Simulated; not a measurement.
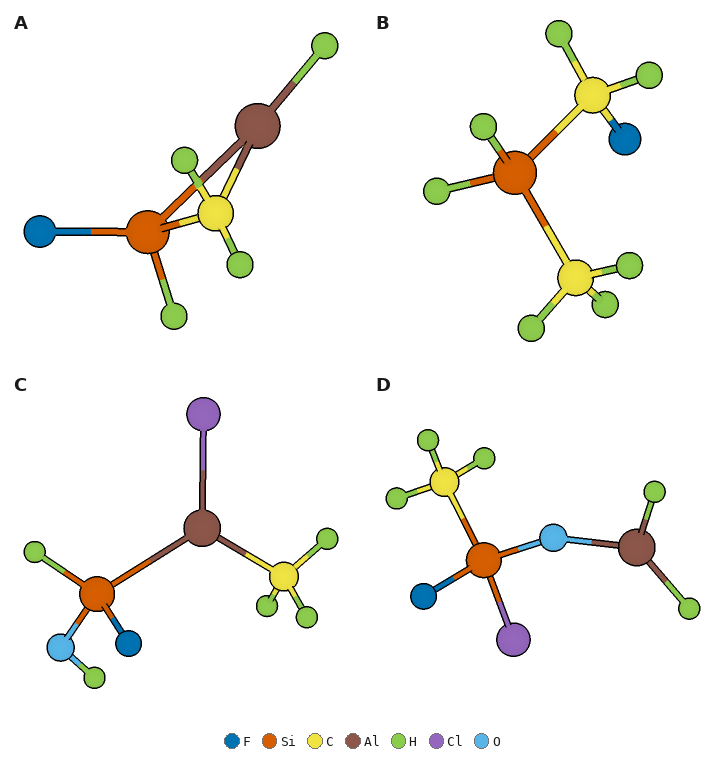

Simulated data, not a measurement (program: the program).

Which panel belongs to which SMILES?
(1) C[SiH2]CF
(2) [CH3][Al]([Cl])[Si@@H](O)F
(3) C[Si@@](F)(Cl)[O][AlH2]
(4) F[Si@@H]1[CH2][AlH]1

Answer. A is (4), B is (1), C is (2), D is (3).

Timing: 4 timed runs behind this (inputs of 8 to 11 atoms) took 10 to 52 s of wall time each, on 2 to 4 threads of various Arm Neoverse and Intel Xeon processors. The hosts were shared with other jobs. The program was a development build.
